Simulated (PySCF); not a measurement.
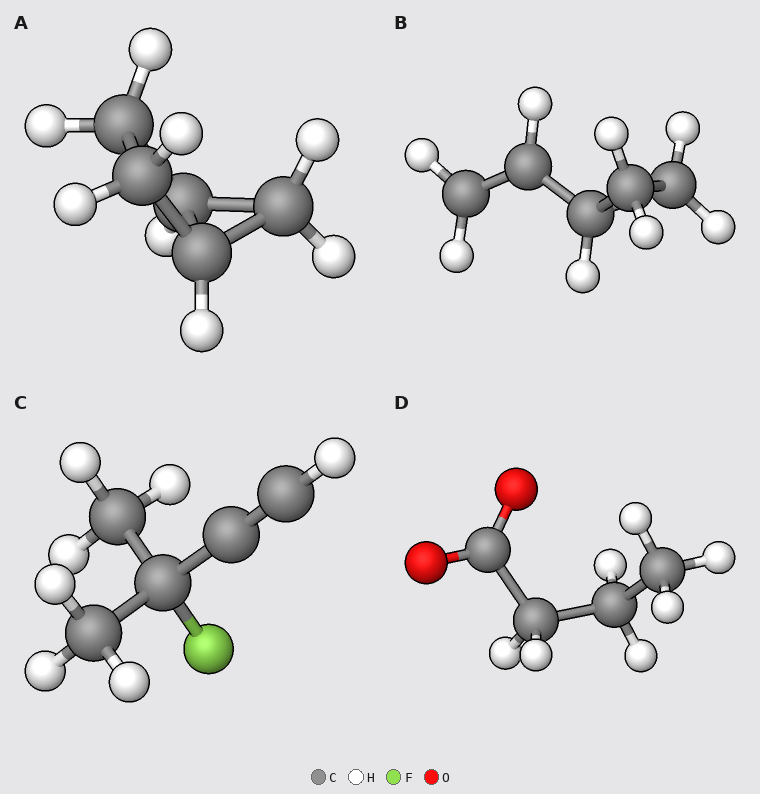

Simulated data, not a measurement (program: PySCF).

Match each picture to its SMILES.
(1) C#CC(C)(C)F
(2) C=CC1CC1
(3) C1C[C@H]2C[C@@H]12
(4) CCCC(=O)[O-]

A is (3), B is (2), C is (1), D is (4).

Cost: 4 timed runs behind this (inputs of 13 atoms) needed 31 s to 2.7 min of wall time each, on one thread (processor not recorded).
